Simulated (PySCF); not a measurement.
C7H7NO5W (SMILES C[NH](C)->[W](<-[C-]#[O+])(<-[C-]#[O+])(<-[C-]#[O+])(<-[C-]#[O+])<-[C-]#[O+])

Input

```
{"job": {"kind": "uv", "xc": "CAM-B3LYP", "basis": "def2-SVPD", "ip": false, "nstates": 10}, "charge": 0, "multiplicity": 1}
W      0.139204     0.156431    -1.119097
N      0.137614     0.135970     1.236408
C      0.594974    -1.122999     1.828792
C     -1.115757     0.589145     1.843393
H      0.845996     0.841360     1.439935
H      1.572198    -1.396845     1.410633
H     -0.118981    -1.920428     1.580974
H      0.676069    -1.053323     2.928320
H     -1.033491     0.668691     2.941873
H     -1.396979     1.566658     1.430450
H     -1.914384    -0.125568     1.603569
C      0.180472     0.230882    -3.110918
O      0.202200     0.280099    -4.261781
C      2.196834     0.173450    -1.118329
O      3.343711     0.173230    -1.162736
C     -1.915918     0.107163    -1.230534
O     -3.057028     0.073939    -1.343878
C      0.090306     2.213496    -1.089139
O      0.054007     3.360328    -1.118174
C      0.161956    -1.897256    -1.250687
O      0.170228    -3.038414    -1.368646
```

Run with:

```sh
OMP_NUM_THREADS=2 python probes_run.py task.json out
```

Geometry: PBE0-D3(BJ)/def2-SVP; core potentials replace the inner electrons of W.

The calculation used CAM-B3LYP/def2-SVPD, SCF density, gas phase, scalar-relativistic core potentials on the heavy atoms in PySCF.

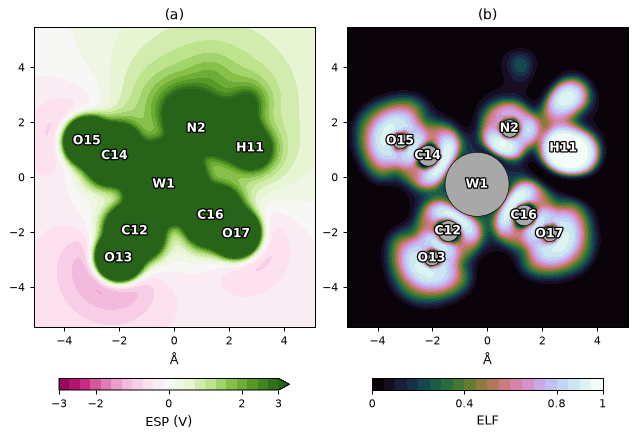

Figure 1. (a) molecular electrostatic potential; (b) electron localisation function on the plane of atoms C12, W1 and C16. Grey discs cover the atomic cores in the ELF map.

> What do the fields say about this system?

- Atoms in the plane: W, N, H, C and O.
- C–O (1.15 Å): the ELF peaks at about 0.90 between the atoms (a multiple bond).
- C–W (1.99 Å): the ELF peaks at about 0.90 in the valence shell of C, 0.6 Å from its nucleus, and is about 0.20 at the midpoint.
- W–N (2.36 Å): the ELF peaks at about 0.95 in the valence shell of N, 0.6 Å from its nucleus, and is about 0.10 at the midpoint.
- C–W (2.06 Å): the ELF peaks at about 0.95 in the valence shell of C, 0.6 Å from its nucleus, and is about 0.15 at the midpoint.
- The ELF also peaks beside O13, O17 and O15, away from the bonds: lone-pair regions.
- In this plane, outside the dense part of the molecule, the potential is most negative (−1.3 V) near O13.

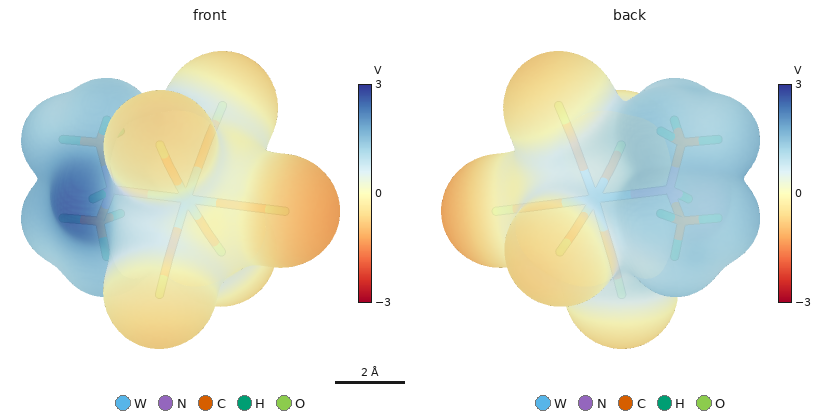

Figure 2. The molecular electrostatic potential painted on the density surface at 0.002 e/bohr³, seen from the front and from behind; the colour scale runs from red (negative) to blue (positive).

> Describe the electrostatic potential map.

The most negative region (about −1.2 V) lies over O13, the most positive (about +2.6 V) over H5. O13 is a likely acceptor of a hydrogen bond.

The TDDFT CAM-B3LYP/def2-SVPD run behind this (21 atoms in its input) needed 2.3 min on 2 threads of AMD EPYC 7R43, with a peak memory of 3.3 GiB. The host was shared with other jobs.
